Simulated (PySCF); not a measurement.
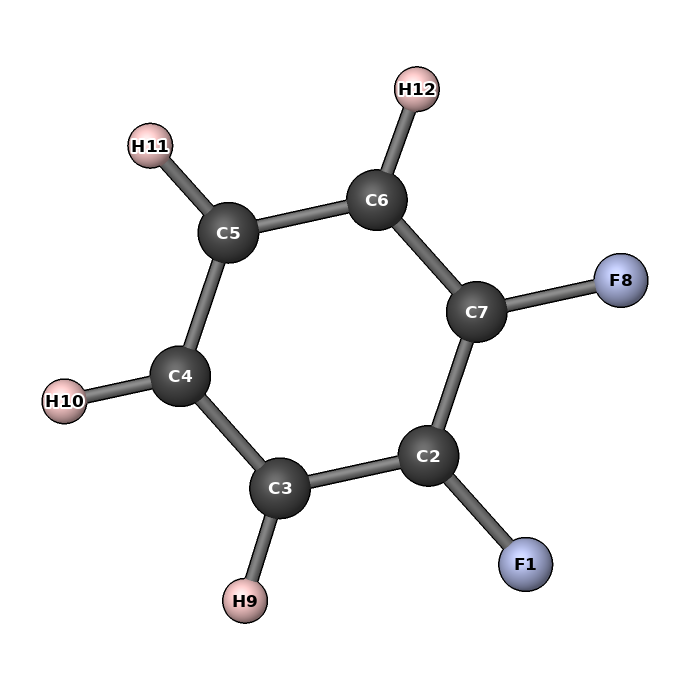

The questions are on isotropic NMR shieldings of the C atoms. The geometry was computed by an optimisation with GFN2-xTB. No frequency run is at hand to confirm it as a minimum. Method: GIAO PBE0/pcSseg-1 NMR shielding, non-relativistic, gas phase (PySCF 2.14.0).

Give the isotropic NMR shieldings of the C atoms atom by atom.

```csv
atom,σ (ppm)
C2,26.2
C3,62.4
C4,57.2
C5,57.2
C6,62.4
C7,26.2
```

The PBE0/pcSseg-1 NMR shielding run behind this (12 atoms in its input) took 16 s (wall time) on one thread (processor not recorded).
